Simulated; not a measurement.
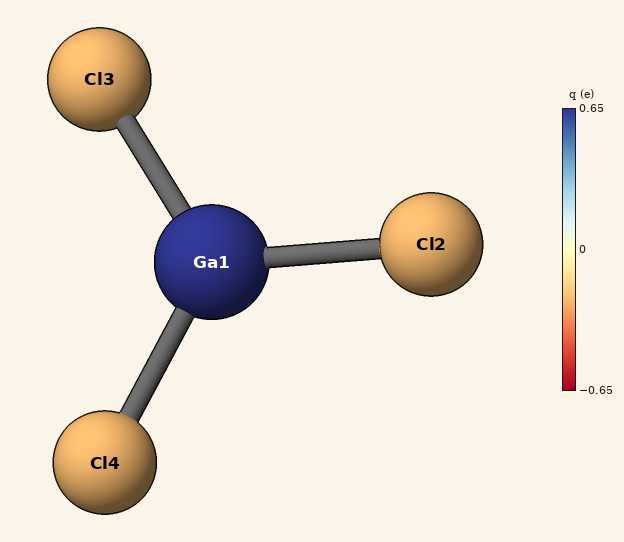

Atoms are coloured by their Mulliken charges. Computed geometry: PBE0-D4/def2-TZVP optimisation. Level of theory: RKS PBE0-D4/def2-TZVP.

List the Mulliken charges.

```
atom  value (e)
 Ga1       0.64
 Cl2      −0.21
 Cl3      −0.21
 Cl4      −0.21
```

Mulliken values depend strongly on the basis set and can even reverse the polarity of a bond.

Run time: the PBE0-D4/def2-TZVP vibrational analysis behind this (4 atoms in its input) needed 8 s of wall time on one NVIDIA H100 GPU, with 11 threads of AMD EPYC 7R13. The host was shared with other jobs. The program was a development build.
